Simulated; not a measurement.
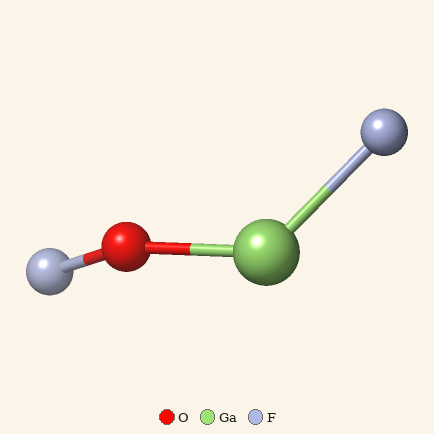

Starting geometry of the run.

Input file:

```yaml
crystal:
  periodic: [false, false, false]
  atoms:
    - {symbol: O, position_ang: [-1.580566, -0.518063, 0.816754]}
    - {symbol: Ga, position_ang: [-0.136175, -0.044631, 0.070367]}
    - {symbol: F, position_ang: [-2.543683, -1.290639, 1.068014]}
    - {symbol: F, position_ang: [0.168577, 1.197306, -1.197443]}
basis:
  gaussian: {orbitals: def2-SVPD}
total_charge: -1
hamiltonian: {xc: pbe, dispersion: d4}
relax: {f_tol: 0.03, max_steps: 250}
```

Command:

```sh
dft run in.yaml --threads 2 --pin off --events-out ev --progress --plain --max-ram 4352MiB
```

What the program printed (its end):

```
970 factors; their error is unknown
mean field -59832.66906812 eV, -2198.8100322136 hartree, gradient 1.7e-5 eV, S^2 0.000000; 1 other end points of the search recorded, 0 dependent functions left out
the calculation of the forces begins
reference -59832.66910955 eV, -2198.8100337363 hartree; 29, 29 occupied and 78, 78 virtual orbitals, 970 factors
Total energy: -59832.73233438 eV, -2198.8123572060 hartree
Atom 0 at    -1.238517    -0.771415     0.983590 Å, force    -0.003497    -0.012727     0.000228 eV/Å
Atom 1 at     0.047255     0.135519     0.152208 Å, force     0.001186     0.013282    -0.003296 eV/Å
Atom 2 at    -3.031452    -1.239708     0.985348 Å, force     0.000521     0.003771     0.001628 eV/Å
Atom 3 at     0.130868     1.219577    -1.363455 Å, force     0.001790    -0.004325     0.001440 eV/Å
Dipole moment:     1.032589     0.441647    -0.256108 e Å
```

Time and hardware: the calculation behind this (4 atoms in its input) needed 22 s of wall time on 2 threads of Arm Neoverse V2. The host was shared, and the program was a development build.
